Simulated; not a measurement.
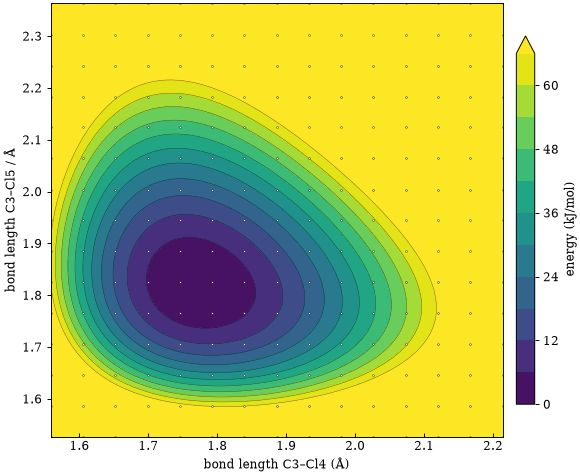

C₂H₂Cl₂S, SMILES S=CC(Cl)Cl. 
- First axis: bond length C3–Cl4. Second axis: bond length C3–Cl5.
- Nothing is relaxed (all other coordinates rigid).
- The scan uses a 15 × 15 grid.
- Points are written as (first, second).
- Energies are in kJ/mol, from the relaxed molecule at the same level.
- These are results of RKS PBE-D4/def2-SVP, not measurements.

Drawn: filled contours, dots at the grid points, one colour for all values above the top of the scale. Between grid points the surface is interpolated.

Where is the minimum, and how stiff is the well along each coordinate?

Answer. The interpolated minimum is at bond length C3–Cl4 ≈ 1.771 Å, bond length C3–Cl5 ≈ 1.817 Å. The curvatures there are about 20 eV/Å² and 17 eV/Å², with a cross term of about 2.8 eV/Å². Round the minimum the valley is somewhat tilted: raising bond length C3–Cl4 shifts the best value of bond length C3–Cl5 downwards (coupling k₁₂/√(k₁₁k₂₂) about 0.2). (1 eV is 96.5 kJ/mol.)

The run behind this (7 atoms in its input) took 20 min (wall time) on one thread of Arm Neoverse N1. The command was `dft run input.yaml --threads 1 --pin off --max-ram 2560MiB --backend cpu --events-out ev --progress --plain --runs-dir out`. The host was shared, so the time is rough. The program was a development build.
